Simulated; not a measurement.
Run report: NbN, single-point calculation

System: NbN (Fm-3m, 2 atoms in the cell).
Method: DFT, PBE, PAW with the program's default frozen-core files, scalar-relativistic, no spin polarisation.

Its volume is 0.78 times that of the source entry. It belongs to a series of runs on one base structure; here: volume scaled by 0.78, to set the pressure. Figures and captions count atoms from 1; the log counts them from 0 in places.

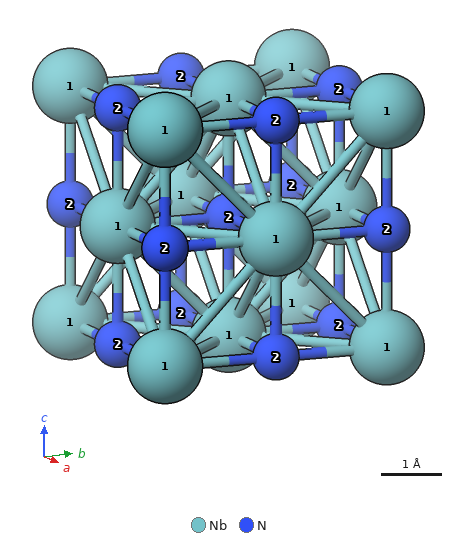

Figure 1. The input geometry (ball-and-stick view of the cell 4 times as large as that of the calculation, set on its symmetry axes, seen slightly off an axis; atoms are numbered from 1 in the order of the input). Near neighbours in the crystal (not all of them lie inside the picture): Nb has 6 N at 2.04 Å and 12 Nb at 2.88 Å; N has 6 Nb at 2.04 Å.

## Results in brief

```tsv
quantity	value
outcome	converged
space group (tolerance 0.01 Å)	Fm-3m (225)
electrons treated	18
free energy	−4936.6722 eV
Fermi energy	26.264 eV
pressure	130.70 GPa
largest force (length of the vector)	under 0.001 eV/Å
hardware	1 thread of Arm Neoverse V2, 24 GiB of memory available, shared host
wall time	2.9 s
peak memory	0.3 GiB
```

The cell is under a pressure of 131 GPa at this level, so it is not at its equilibrium volume.

## Input
```yaml
crystal:
  lattice:
    - [0.0, 2.0353299327, 2.0353299327]
    - [2.0353299327, 0.0, 2.0353299327]
    - [2.0353299327, 2.0353299327, 0.0]
  atoms:
    - { symbol: Nb, position: [0.0, 0.0, 0.0] }
    - { symbol: "N", position: [0.5, 0.5, 0.5] }
kpoints:
  mp_grid: { grid: [17, 17, 17] }
scf:
  occupations: { method: fermi_dirac, width: 0.1 }
hamiltonian:
  xc: pbe
  pseudopotentials: { kind: paw }
output:
  forces: true
  stress: true
  eigenvalues: true
```

Command:
```bash
dft run input.yaml --threads 1 --pin off --max-ram 3584MiB --backend cpu --events-out ev --progress --plain --runs-dir out
```

## Output
```
Engine: dft, aarch64-unknown-linux-gnu
Pseudopotentials: kind: paw
Pseudopotential: Nb, paw, valence charge 13, recommended cutoff 420 eV (normal), Nb.paw
Pseudopotential: N, paw, valence charge 5, recommended cutoff 420 eV (normal), N.paw
Functional definition: PBE
  parameter kappa = 0.804
  parameter beta = 0.06672455060314922
  exchange = pbe_x(kappa = kappa, mu = beta*pi^2/3)
  correlation = pbe_c(beta = beta)
Crystal: 2 atoms, lattice volume = 16.863 Å³
Basis set: ecut = 420 eV, 331 PW (Γ), exchange–correlation on 40×40×40 points (8 copies of the dense FFT grid, shifted against one another)
Bands: 13, of which v1, the nominal top of the filled ones, is band 9 counted from 1 (8 counted from 0)
Symmetry: 48 space group operations
Space group: Fm-3m (ITA 225), of the structure as read, at distance tolerance 2.6e-5 Å
k-points: 165 of 4913
Non-local potential: Nb, projectors of the file, l = 0: 3, l = 1: 2, l = 2: 2, l = 3: 1
Non-local potential: N, projectors of the file, l = 0: 2, l = 1: 2, l = 2: 1
PAW form: soft (Blöchl's): semilocal exchange-correlation on the pseudo side does not see the compensation charge
PAW one-centre angular grid: Nb, 590 points (default); XC on 64 Gauss nodes
PAW one-centre angular grid: N, 110 points (default); XC on 64 Gauss nodes
Initial density: superposition of atomic densities (neutral atoms: chi_scale 0, normalization atom), corrected by the library's trained network
Initial wavefunctions: pseudopotential atomic-orbital guess
Functional: x = pbe(κ = 0.804, μ = 0.2195149727645171), c = pbe(β = 0.06672455060314922)
SCF iter   1: F=—  HF=-4936.672789 eV  |F-HF|=—  |Δ(HF+E_count)|=         —  Δρ=5.24e-3  dr2=3.82e-3  ethr=1.77e-3  ⟨swp⟩=5.0  Hψ=25813  notcnv=0  defer=9
automatic band count: the SCF goes on with 17 bands, as 13 were too few: the levels above may hold too much charge
preconditioner: auto → none  [metal: Δε(μ)=0.005 eV  Ē_g=26.882 eV  σ=0.100 eV  W_gap=0.01  n_scr=8 (ndim 8)  ℏωp=36.2 eV  f_vac=0.000  D(μ)=0.66/eV (n_scr^D=0)  sad-step TF]
SCF iter   2: F=—  HF=-4936.672533 eV  |F-HF|=—  |Δ(HF+E_count)|=   2.56e-4  Δρ=3.44e-3  dr2=1.85e-3  ethr=2.12e-5  ⟨swp⟩=1.1  Hψ=4174  notcnv=0  defer=13
SCF iter   3: F=—  HF=-4936.672195 eV  |F-HF|=—  |Δ(HF+E_count)|=   3.38e-4  Δρ=3.51e-4  dr2=9.35e-6  ethr=1.03e-5  ⟨swp⟩=2.4  Hψ=3407  notcnv=0  defer=13
SCF iter   4: F=—  HF=-4936.672206 eV  |F-HF|=—  |Δ(HF+E_count)|=   1.08e-5  Δρ=7.47e-5  dr2=7.95e-7  ethr=5.19e-8  ⟨swp⟩=2.4  Hψ=3774  notcnv=0  defer=13
iter 5 did not close the SCF: its close was put off for the readings that it lacked (scf_convergence_deferred on its scf_iter line)
SCF iter   5: F=-4936.672206 eV  HF=-4936.672206 eV  |F-HF|=1.67e-9  |Δ(HF+E_count)|=   3.42e-7  Δρ=7.28e-6  dr2=5.79e-9  ethr=4.42e-9  ⟨swp⟩=2.1  Hψ=3781  notcnv=0  defer=13
SCF iter   6: F=-4936.672206 eV  HF=-4936.672206 eV  |F-HF|=4.82e-11  |Δ(HF+E_count)|=  7.82e-11  Δρ=6.73e-7  dr2=3.10e-11  ethr=3.22e-11  ⟨swp⟩=4.9  Hψ=10396  notcnv=0
SCF 1 converged in 6 iterations: F = -4936.672206 eV  dr2 = 3.10e-11
  greatest PAW one-centre occupation: 0.998 electrons in one spin orbital (limit 2), on the Nb atom at site 0 (counted from 0), in its partial waves of l = 0
SCF converged after 6 iterations
Free energy (F): -4936.672206 eV
Harris-Foulkes:  -4936.672206 eV  (|F-HF|=4.82e-11)
Internal energy: -4936.650294 eV  (E = F + TS)
E sigma→0 (E₀):  -4936.661250 eV
Entropy (-TS):   -0.021911 eV (-10.956 meV/atom)
Fermi energy:    26.263599 eV
--- Per-component energies (eV) ---
  E_band       = 83.085854
  E_kinetic    = 551.991641
  E_local      = -563.880697  (includes V_loc(G=0)·N_el)
  E_nonlocal   = 165.884747
  E_hartree    = 178.993848
  E_xc         = -243.762504
  E_vxc        = -300.377339  (∫ρ·V_xc dr)
  E_paw        = -3202.108611  (= ΣΔE_a)
  E_vpaw       = -128.520403  (= ΣTr[D̂ρ^β])
  E_aug_tail   = 0.000103  (compensation charges beyond the density's cutoff)
  E_ewald      = -1823.768822
  E_smearing   = -0.021911  (= −TS)
  E_closure    = 0.000000  (closes the sum)
  Σ components = -4936.672206   (vs F -4936.672206, Δ=0.00e0)
--- Forces (eV/Å), atoms counted from 1 ---
  atom   1  Nb    -0.00000000     0.00000000    -0.00000000
  atom   2  N      0.00000000     0.00000000     0.00000000
  max |Σ_I F_I| component: 4.21e-30 eV/Å
--- Stress (GPa, compression-positive) ---
      130.700270      -0.000000       0.000000
       -0.000000     130.700270       0.000000
       -0.000000      -0.000000     130.700270
  P = ⅓ Tr σ = 130.7003 GPa (1307.003 kbar)
--- Band table (eV; the first three rows and the last of 165) ---
  k-point 0: bands = ["-30.0547", "-5.3403", "-5.3403", "-5.3403", "7.3244", "22.2772", "22.2772", "22.2772", "23.6060", "23.6060", "23.6060", "26.1850", "26.1850", "31.8767", "35.4055", "53.4324", "53.4324"]
  k-point 1: bands = ["-30.0427", "-5.4326", "-5.3462", "-5.3462", "7.4499", "21.7482", "21.8327", "21.8327", "23.7888", "23.7888", "23.9387", "26.6745", "26.6745", "32.0785", "35.7222", "52.3039", "52.7816"]
  k-point 2: bands = ["-30.0079", "-5.6896", "-5.3631", "-5.3631", "7.8050", "20.7445", "20.9640", "20.9640", "24.1815", "24.1815", "24.4351", "27.8230", "27.8230", "32.6192", "36.6128", "50.4075", "51.1720"]
  k-point 164: bands = ["-29.5645", "-6.7443", "-6.6037", "-6.1654", "8.7610", "18.1577", "19.5948", "19.6717", "25.7811", "26.5353", "30.3569", "31.8119", "32.8509", "40.2220", "40.9668", "41.5091", "46.1083"]
```
